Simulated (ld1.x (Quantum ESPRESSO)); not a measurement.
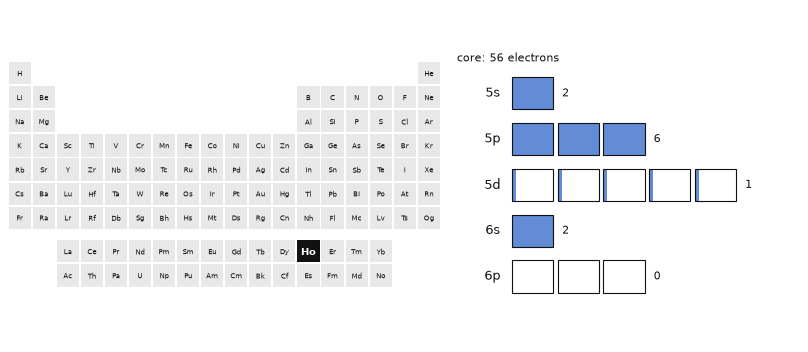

Left, the place of holmium in the periodic table; right, the valence shells of the reference configuration: a box for each of the 2l + 1 orbitals, shaded by the share of the shell that is filled, with the electron count at the right.

**Pseudopotential generation: Ho (part 1 of 2)**

- system: holmium (Ho, Z = 67), core [Kr] 4d10 4f10, reference valence 5s2 5p6 5d1 6s2 6p0, valence charge 11.
- method: TM potential, PBE, scalar-relativistic, made with ld1.x (Quantum ESPRESSO) 7.5

Input file:
```
 &input
   title='Ho', zed=67., rel=1, dft='PBE', iswitch=3,
   config='[Xe] 4f10 5d1 6s2 6p0',
   nld=3, rlderiv=2.65, eminld=-6.0, emaxld=5.0, deld=0.02
 /
 &inputp
   pseudotype=2, tm=.true., lloc=0,
   nlcc=.true., rcore=0.66,
   file_pseudopw='Ho.UPF', file_wfcaegen='ae.wfc', file_wfcncgen='nc.wfc', file_beta='beta', file_chi='chi'
 /
3
5P  2  1   6.00   0.00  1.55  1.55  0.0
5D  3  2   1.00   0.00  2.45  2.45  0.0
5S  1  0   2.00   0.00  1.35  1.35  0.0
 &test
   configts(1)='5s2 5p6 5d1 6s2 6p0'
 /
```

Input of the test run:
```
 &input
   title='Ho', zed=67., rel=1, dft='PBE', iswitch=2,
   config='[Xe] 4f10 5d1 6s2 6p0'
 /
 &test
   file_pseudo='Ho.UPF', nconf=8,
   configts(1)='5s2 5p6 5d1 6s2 6p0',
   configts(2)='5s2 5p6 5d1 6s1 6p0',
   configts(3)='5s2 5p6 5d1 6s0 6p0',
   configts(4)='5s2 5p6 5d0 6s0 6p0',
   configts(5)='5s1 5p6 5d1 6s2 6p0',
   configts(6)='5s2 5p5 5d1 6s2 6p0',
   configts(7)='5s2 5p6 5d1 6s1.5 6p0',
   configts(8)='5s2 5p6 5d1.5 6s1.5 6p0'
 /
```

Command:
```bash
ld1.x < Ho.in > Ho.out
```

Output:
```
     Program LD1 v.7.5
     --------------------------- All-electron run ----------------------------

     Ho
     scalar relativistic calculation

     atomic number is 67.00
     dft =PBE   lsd =0 sic =0 latt =0  beta=0.20 tr2=1.0E-14
     Exchange-correlation= PBE
                           (   1   4   3   4   0   0   0)
     mesh =1265 r(mesh) =  99.01857 a.u. xmin = -7.00 dx = 0.01250
     1 Ry =  13.60569312 eV, c = 137.03599908

     n l     nl                  e(Ry)          e(Ha)          e(eV)
     1 0     1S 1( 2.00)     -4079.7304     -2039.8652    -55507.5593
     2 0     2S 1( 2.00)      -682.8328      -341.4164     -9290.4134
     2 1     2P 1( 6.00)      -604.9289      -302.4644     -8230.4766
     3 0     3S 1( 2.00)      -152.9671       -76.4836     -2081.2237
     3 1     3P 1( 6.00)      -129.1660       -64.5830     -1757.3929
     4 0     4S 1( 2.00)       -30.6541       -15.3270      -417.0697
     4 1     4P 1( 6.00)       -22.8133       -11.4067      -310.3913
     3 2     3D 1(10.00)       -98.9853       -49.4927     -1346.7642
     5 0     5S 1( 2.00)        -3.9990        -1.9995       -54.4088
     5 1     5P 1( 6.00)        -2.1413        -1.0706       -29.1337
     4 2     4D 1(10.00)       -12.2248        -6.1124      -166.3266
     4 3     4F 1(10.00)        -0.6878        -0.3439        -9.3576
     5 2     5D 1( 1.00)        -0.1616        -0.0808        -2.1989
     6 0     6S 1( 2.00)        -0.3188        -0.1594        -4.3375
     6 1     6P 1( 0.00)        -0.0979        -0.0490        -1.3323

     final scf error:  6.5E-15 reached in  26 iterations

     Etot =  -25232.365668 Ry,  -12616.182834 Ha, -343303.824040 eV

     Ekin =   27292.049690 Ry,   13646.024845 Ha,  371327.252785 eV
     Encl =  -61808.566563 Ry,  -30904.283282 Ha, -840948.389033 eV
     Eh   =    9823.892447 Ry,    4911.946224 Ha,  133660.865908 eV
     Exc  =    -539.741242 Ry,    -269.870621 Ha,   -7343.553700 eV

     normalization and overlap integrals

     s(1S/1S) =  1.000000  <r> =   0.0207  <r2> =    0.0006  r(max) =   0.0132
     s(2S/2S) =  1.000000  <r> =   0.0881  <r2> =    0.0092  r(max) =   0.0749
     s(2P/2P) =  1.000000  <r> =   0.0781  <r2> =    0.0074  r(max) =   0.0605
     s(3S/3S) =  1.000000  <r> =   0.2299  <r2> =    0.0604  r(max) =   0.2113
     s(3P/3P) =  1.000000  <r> =   0.2289  <r2> =    0.0607  r(max) =   0.2086
     s(4S/4S) =  1.000000  <r> =   0.5183  <r2> =    0.3032  r(max) =   0.4821
     s(4P/4P) =  1.000000  <r> =   0.5493  <r2> =    0.3432  r(max) =   0.5068
     s(3D/3D) =  1.000000  <r> =   0.2079  <r2> =    0.0507  r(max) =   0.1687
     s(5S/5S) =  1.000000  <r> =   1.2584  <r2> =    1.7826  r(max) =   1.1278
     s(5P/5P) =  1.000000  <r> =   1.4840  <r2> =    2.5069  r(max) =   1.2780
     s(4D/4D) =  1.000000  <r> =   0.5944  <r2> =    0.4100  r(max) =   0.5196
     s(4F/4F) =  1.000000  <r> =   0.7963  <r2> =    0.8399  r(max) =   0.5196
     s(5D/5D) =  1.000000  <r> =   2.8611  <r2> =   10.3177  r(max) =   1.9066
     s(6S/6S) =  1.000000  <r> =   3.8367  <r2> =   16.7709  r(max) =   3.2635
     s(6P/6P) =  1.000000  <r> =   5.5284  <r2> =   35.4447  r(max) =   4.4607

     ------------------------ End of All-electron run ------------------------

     --------------------- Generating NC pseudopotential ---------------------

      Generating local pot.: lloc=0, matching radius rcloc =   1.3500

      Computing core charge for nlcc:

       r > 0.67 : true rho core
       r < 0.67 : rho core = a sin(br)/r    a=  96.08  b=   3.71

      Integrated core pseudo-charge :  30.31

      Wfc   5P  rcut= 1.561  Using Troullier-Martins method

      Wfc   5D  rcut= 2.448  Using Troullier-Martins method

     ------------------- End of pseudopotential generation -------------------

     --------------------------- All-electron run ----------------------------

     Ho
     scalar relativistic calculation

     atomic number is 67.00
     dft =PBE   lsd =0 sic =0 latt =0  beta=0.20 tr2=1.0E-14
     Exchange-correlation= PBE
                           (   1   4   3   4   0   0   0)
     mesh =1265 r(mesh) =  99.01857 a.u. xmin = -7.00 dx = 0.01250
     1 Ry =  13.60569312 eV, c = 137.03599908

     n l     nl                  e(Ry)          e(Ha)          e(eV)
     1 0     1S 1( 2.00)     -4079.7304     -2039.8652    -55507.5593
     2 0     2S 1( 2.00)      -682.8328      -341.4164     -9290.4134
     2 1     2P 1( 6.00)      -604.9289      -302.4644     -8230.4766
     3 0     3S 1( 2.00)      -152.9671       -76.4836     -2081.2237
     3 1     3P 1( 6.00)      -129.1660       -64.5830     -1757.3929
     4 0     4S 1( 2.00)       -30.6541       -15.3270      -417.0697
     4 1     4P 1( 6.00)       -22.8133       -11.4067      -310.3913
     3 2     3D 1(10.00)       -98.9853       -49.4927     -1346.7642
     5 0     5S 1( 2.00)        -3.9990        -1.9995       -54.4088
     5 1     5P 1( 6.00)        -2.1413        -1.0706       -29.1337
     4 2     4D 1(10.00)       -12.2248        -6.1124      -166.3266
     4 3     4F 1(10.00)        -0.6878        -0.3439        -9.3576
     5 2     5D 1( 1.00)        -0.1616        -0.0808        -2.1989
     6 0     6S 1( 2.00)        -0.3188        -0.1594        -4.3375
     6 1     6P 1( 0.00)        -0.0979        -0.0490        -1.3323

     final scf error:  6.5E-15 reached in  26 iterations

     Etot =  -25232.365668 Ry,  -12616.182834 Ha, -343303.824040 eV

     Ekin =   27292.049690 Ry,   13646.024845 Ha,  371327.252785 eV
     Encl =  -61808.566563 Ry,  -30904.283282 Ha, -840948.389033 eV
     Eh   =    9823.892447 Ry,    4911.946224 Ha,  133660.865908 eV
     Exc  =    -539.741242 Ry,    -269.870621 Ha,   -7343.553700 eV

     normalization and overlap integrals

     s(1S/1S) =  1.000000  <r> =   0.0207  <r2> =    0.0006  r(max) =   0.0132
     s(2S/2S) =  1.000000  <r> =   0.0881  <r2> =    0.0092  r(max) =   0.0749
     s(2P/2P) =  1.000000  <r> =   0.0781  <r2> =    0.0074  r(max) =   0.0605
     s(3S/3S) =  1.000000  <r> =   0.2299  <r2> =    0.0604  r(max) =   0.2113
     s(3P/3P) =  1.000000  <r> =   0.2289  <r2> =    0.0607  r(max) =   0.2086
     s(4S/4S) =  1.000000  <r> =   0.5183  <r2> =    0.3032  r(max) =   0.4821
     s(4P/4P) =  1.000000  <r> =   0.5493  <r2> =    0.3432  r(max) =   0.5068
     s(3D/3D) =  1.000000  <r> =   0.2079  <r2> =    0.0507  r(max) =   0.1687
     s(5S/5S) =  1.000000  <r> =   1.2584  <r2> =    1.7826  r(max) =   1.1278
     s(5P/5P) =  1.000000  <r> =   1.4840  <r2> =    2.5069  r(max) =   1.2780
     s(4D/4D) =  1.000000  <r> =   0.5944  <r2> =    0.4100  r(max) =   0.5196
     s(4F/4F) =  1.000000  <r> =   0.7963  <r2> =    0.8399  r(max) =   0.5196
     s(5D/5D) =  1.000000  <r> =   2.8611  <r2> =   10.3177  r(max) =   1.9066
     s(6S/6S) =  1.000000  <r> =   3.8367  <r2> =   16.7709  r(max) =   3.2635
     s(6P/6P) =  1.000000  <r> =   5.5284  <r2> =   35.4447  r(max) =   4.4607

     ------------------------ End of All-electron run ------------------------

     Computing logarithmic derivative in   2.65535
     Computing logarithmic derivative in   2.65535
     Computing the partial wave expansion
       no projector for channel:   0
     R is outside the sphere for l=    1 j= 0.00
     R is outside the sphere for l=    2 j= 0.00

     ---------------------- Testing the pseudopotential ----------------------

     Ho
     scalar relativistic calculation

     atomic number is 67.00   valence charge is 11.00
     dft =PBE   lsd =0 sic =0 latt =0  beta=0.20 tr2=1.0E-14
     mesh =1265 r(mesh) =  99.01857 xmin = -7.00 dx = 0.01250

     n l     nl             e AE (Ry)        e PS (Ry)    De AE-PS (Ry)
     1 0     5S   1( 2.00)       -3.99898       -3.99902        0.00004
     2 1     5P   1( 6.00)       -2.14129       -2.14131        0.00002
     3 2     5D   1( 1.00)       -0.16162       -0.16162       -0.00000
     2 0     6S   1( 2.00)       -0.31880       -0.32294        0.00413
     3 1     6P   1( 0.00)       -0.09792       -0.09841        0.00048

     eps = 4.9E-15  iter = 18

     Etot =  -25232.365668 Ry,  -12616.182834 Ha, -343303.824040 eV
     Etotps =  -170.555794 Ry,     -85.277897 Ha,   -2320.529794 eV

     Ekin =      22.332947 Ry,      11.166473 Ha,     303.855223 eV
     Encl =    -147.225266 Ry,     -73.612633 Ha,   -2003.101790 eV
     Ehrt =      58.668825 Ry,      29.334413 Ha,     798.230033 eV
     Ecxc =    -106.077076 Ry,     -53.038538 Ha,   -1443.252149 eV
     (Ecc =     -91.975284 Ry,     -45.987642 Ha,   -1251.387483 eV)
     Epseu=       1.744776 Ry,       0.872388 Ha,      23.738889 eV

     ---------------------- End of pseudopotential test ----------------------
```

Output of the test run (extracts):
```
     ---------------------- Testing the pseudopotential ----------------------

     Ho
     scalar relativistic calculation

     atomic number is 67.00   valence charge is 11.00
     dft =PBE   lsd =0 sic =0 latt =0  beta=0.20 tr2=1.0E-14
     mesh =1265 r(mesh) =  99.01857 xmin = -7.00 dx = 0.01250

     n l     nl             e AE (Ry)        e PS (Ry)    De AE-PS (Ry)
     1 0     5S   1( 2.00)       -3.99898       -3.99902        0.00004
     2 1     5P   1( 6.00)       -2.14129       -2.14131        0.00002
     3 2     5D   1( 1.00)       -0.16162       -0.16162       -0.00000
     2 0     6S   1( 2.00)       -0.31880       -0.32294        0.00413
     3 1     6P   1( 0.00)       -0.09792       -0.09841        0.00048

     eps = 5.0E-15  iter = 18

     Etot =  -25232.365668 Ry,  -12616.182834 Ha, -343303.824040 eV
     Etotps =  -170.555794 Ry,     -85.277897 Ha,   -2320.529793 eV

     Ekin =      22.332947 Ry,      11.166474 Ha,     303.855224 eV
     Encl =    -147.225266 Ry,     -73.612633 Ha,   -2003.101791 eV
     Ehrt =      58.668825 Ry,      29.334413 Ha,     798.230033 eV
     Ecxc =    -106.077076 Ry,     -53.038538 Ha,   -1443.252149 eV
     (Ecc =     -91.975284 Ry,     -45.987642 Ha,   -1251.387483 eV)
     Epseu=       1.744776 Ry,       0.872388 Ha,      23.738889 eV

     ---------------------- End of pseudopotential test ----------------------

     ---------------------- Testing the pseudopotential ----------------------

     Ho
     scalar relativistic calculation

     atomic number is 67.00   valence charge is 11.00
     dft =PBE   lsd =0 sic =0 latt =0  beta=0.20 tr2=1.0E-14
     mesh =1265 r(mesh) =  99.01857 xmin = -7.00 dx = 0.01250

     n l     nl             e AE (Ry)        e PS (Ry)    De AE-PS (Ry)
     1 0     5S   1( 2.00)       -4.47787       -4.49346        0.01559  !
     2 1     5P   1( 6.00)       -2.61986       -2.63403        0.01417  !
     3 2     5D   1( 1.00)       -0.60243       -0.61803        0.01559  !
     2 0     6S   1( 1.00)       -0.71046       -0.73756        0.02711  !
     3 1     6P   1( 0.00)       -0.43038       -0.12911       -0.30126  !

     eps = 1.0E-14  iter = 11

     Etot =  -25231.855500 Ry,  -12615.927750 Ha, -343296.882852 eV
     Etotps =  -170.030618 Ry,     -85.015309 Ha,   -2313.384408 eV
     dEtot_ae =       0.510168 Ry
     dEtot_ps =       0.525176 Ry,   Delta E=      -0.015008 Ry

     Ekin =      22.195666 Ry,      11.097833 Ha,     301.987422 eV
     Encl =    -141.921618 Ry,     -70.960809 Ha,   -1930.941979 eV
     Ehrt =      53.594290 Ry,      26.797145 Ha,     729.187456 eV
     Ecxc =    -105.670903 Ry,     -52.835452 Ha,   -1437.725878 eV
     (Ecc =     -91.975284 Ry,     -45.987642 Ha,   -1251.387483 eV)
     Epseu=       1.771947 Ry,       0.885974 Ha,      24.108572 eV

     ---------------------- End of pseudopotential test ----------------------

     ---------------------- Testing the pseudopotential ----------------------

     Ho
     scalar relativistic calculation

     atomic number is 67.00   valence charge is 11.00
     dft =PBE   lsd =0 sic =0 latt =0  beta=0.20 tr2=1.0E-14
     mesh =1265 r(mesh) =  99.01857 xmin = -7.00 dx = 0.01250

     n l     nl             e AE (Ry)        e PS (Ry)    De AE-PS (Ry)
     1 0     5S   1( 2.00)       -5.04287       -5.07420        0.03133  !
     2 1     5P   1( 6.00)       -3.18136       -3.20980        0.02844  !
     3 2     5D   1( 1.00)       -1.11456       -1.14570        0.03114  !
     2 0     6S   1( 0.00)       -1.14988       -1.20208        0.05220  !
     3 1     6P   1( 0.00)       -0.81013       -0.24304       -0.56709  !

     eps = 1.8E-15  iter = 13

     Etot =  -25230.929652 Ry,  -12615.464826 Ha, -343284.286054 eV
     Etotps =  -169.064190 Ry,     -84.532095 Ha,   -2300.235490 eV
     dEtot_ae =       1.436016 Ry
     dEtot_ps =       1.491604 Ry,   Delta E=      -0.055588 Ry

     Ekin =      21.847018 Ry,      10.923509 Ha,     297.243819 eV
     Encl =    -135.685946 Ry,     -67.842973 Ha,   -1846.101339 eV
     Ehrt =      48.170679 Ry,      24.085339 Ha,     655.395470 eV
     Ecxc =    -105.201258 Ry,     -52.600629 Ha,   -1431.336034 eV
     (Ecc =     -91.975284 Ry,     -45.987642 Ha,   -1251.387483 eV)
     Epseu=       1.805317 Ry,       0.902659 Ha,      24.562595 eV

     ---------------------- End of pseudopotential test ----------------------
```

(Continued in part 2.) Outcome of the run: generated.

The calculation behind this needed 1.9 s of wall time on one thread (processor not recorded).
